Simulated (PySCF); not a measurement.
# SrO (SMILES [O][Sr]): CISD/STO-3G

Aim: the vertical singlet–triplet gap of SrO at CISD/STO-3G, from 2 runs. The job is set up through a Python script.

The calculation is run with PySCF 2.14.0.

13 further runs of the same task are left out: 3 that didn't finish, 10 set aside as unsound or not needed.

### Step 1. The system as given

SrO has 2 atoms, charge 0, and is taken as a singlet. SMILES: `[O][Sr]`. Geometry: a GFN2-xTB relaxation, a rough one for these elements and not checked as a minimum.

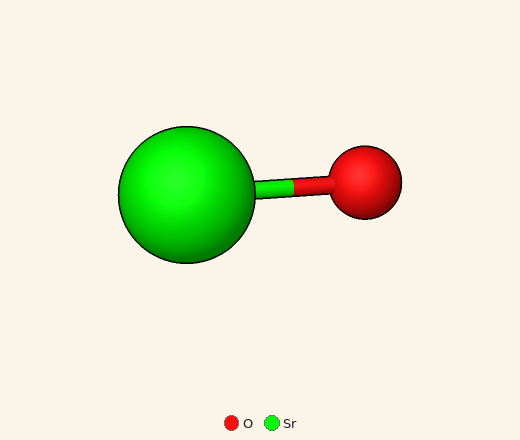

Viewed from a chosen angle; oxygen red, strontium green.

### Step 2. The energy at CISD/STO-3G

run.py reads:

```python
from pyscf import gto, scf, ci

mol = gto.Mole()
mol.atom = '''
O    0.000000   0.000000   0.000000
Sr   0.000000   0.000000   2.003170
'''
mol.spin = 0
mol.basis = 'sto-3g'
mol.verbose = 3
mol.charge = 0
mol.max_memory = 1860
mol.build()

calc0 = scf.RHF(mol)
calc0.conv_tol = 1e-10
calc0.kernel()
if not calc0.converged:
    calc0 = calc0.newton().run(calc0.mo_coeff, calc0.mo_occ)

cisd = ci.CISD(calc0, frozen=15)
cisd.kernel()
energy = cisd.e_tot
print('E(%s) = %.9f' % ('CISD', energy))
```

Launch:

```console
OMP_NUM_THREADS=1 python run.py
```

The program printed:

```text
converged SCF energy = -3172.74652400501
E(RCISD) = -3172.858529767865  E_corr = -0.1120057628579661
E(CISD) = -3172.858529768
```

Wall time 0.76 s (1 thread of Arm Neoverse V1, shared host); peak memory 0.1 GiB.

### Step 3. The triplet

input.py reads:

```python
from pyscf import gto, scf, ci

system = gto.M(
    atom='''
O      0.000000     0.000000     0.000000
Sr     0.000000     0.000000     2.003170
''',
    verbose=4,
    charge=0,
    max_memory=1860,
    spin=2,
    basis='sto-3g',
)

myscf = scf.UHF(system)
myscf.conv_tol = 1e-10
myscf.kernel()
if not myscf.converged:
    myscf = myscf.newton().run(myscf.mo_coeff, myscf.mo_occ)

cisd = ci.CISD(myscf, frozen=15)
cisd.kernel()
energy = cisd.e_tot
print('E(%s) = %.9f' % ('CISD', energy))
```

Launch:

```console
OMP_NUM_THREADS=1 python input.py
```

The program printed:

```text
PySCF version 2.14.0

[INPUT] num. atoms = 2
[INPUT] num. electrons = 46
[INPUT] charge = 0
[INPUT] spin (= nelec alpha-beta = 2S) = 2
[INPUT] symmetry False subgroup None
[INPUT] Mole.unit = angstrom
[INPUT] Symbol           X                Y                Z      unit          X                Y                Z       unit  Magmom
[INPUT]  1 O      0.000000000000   0.000000000000   0.000000000000 AA    0.000000000000   0.000000000000   0.000000000000 Bohr   0.0
[INPUT]  2 Sr     0.000000000000   0.000000000000   2.003170000000 AA    0.000000000000   0.000000000000   3.785442680945 Bohr   0.0

nuclear repulsion = 80.3076484370673
number of shells = 13
number of NR pGTOs = 81
number of NR cGTOs = 27
basis = sto-3g
ecp = {}

[... 20 lines left out ...]
WARN: HOMO -0.1645178403723 >= LUMO -0.498241450100071
[... 42 lines left out ...]
converged SCF energy = -3172.79841294507  <S^2> = 2.0006527  2S+1 = 3.0004351
[... 1 line left out ...]
******** <class 'pyscf.ci.ucisd.UCISD'> ********
CISD nocc = (np.int64(9), np.int64(7)), nmo = (12, 12)
frozen orbitals 15
max_cycle = 50
direct = 0
conv_tol = 1e-09
max_cycle = 50
max_space = 12
lindep = 0
nroots = 1
Init t2, MP2 energy = -0.022495409393125
UCISD converged
E(UCISD) = -3172.827033315008  E_corr = -0.02862036993274025
E(CISD) = -3172.827033315
```

Run time: 0.84 s. Hardware: 1 thread of Arm Neoverse V1, shared host; peak memory 0.1 GiB.

### Step 4. Outcome

Level: CISD/STO-3G, 15 core orbitals frozen.

| quantity | value |
| --- | --- |
| singlet: total energy | -3172.85853 Eh |
| singlet: dipole moment (Hartree–Fock density) | 2.21 D |
| singlet: HOMO energy (Hartree–Fock orbitals) | -1.59 eV |
| singlet: LUMO energy (Hartree–Fock orbitals) | 7.00 eV |
| singlet: HOMO–LUMO gap (Hartree–Fock orbitals) | 8.59 eV |
| singlet: correlation energy (15 core orbitals frozen) | -112.0 mEh |
| triplet: total energy | -3172.82703 Eh |
| triplet: dipole moment (Hartree–Fock density) | 4.16 D |
| triplet: HOMO energy (Hartree–Fock orbitals) (highest over α and β) | -1.91 eV |
| triplet: LUMO energy (Hartree–Fock orbitals) (lowest over α and β) | 5.90 eV |
| triplet: correlation energy (15 core orbitals frozen) | -28.6 mEh |
| triplet: ⟨S²⟩ of the reference determinant | 2.001 |
| vertical energy of the triplet above the singlet | 0.857 eV |

In words: At this shape the triplet lies 0.86 eV (82.7 kJ/mol) above the singlet. In a minimal basis such a difference can be off by several eV, whatever the method. Relativity is left out (singlet) although the molecule holds a heavy atom. Relativity is left out (triplet) although the molecule holds a heavy atom.
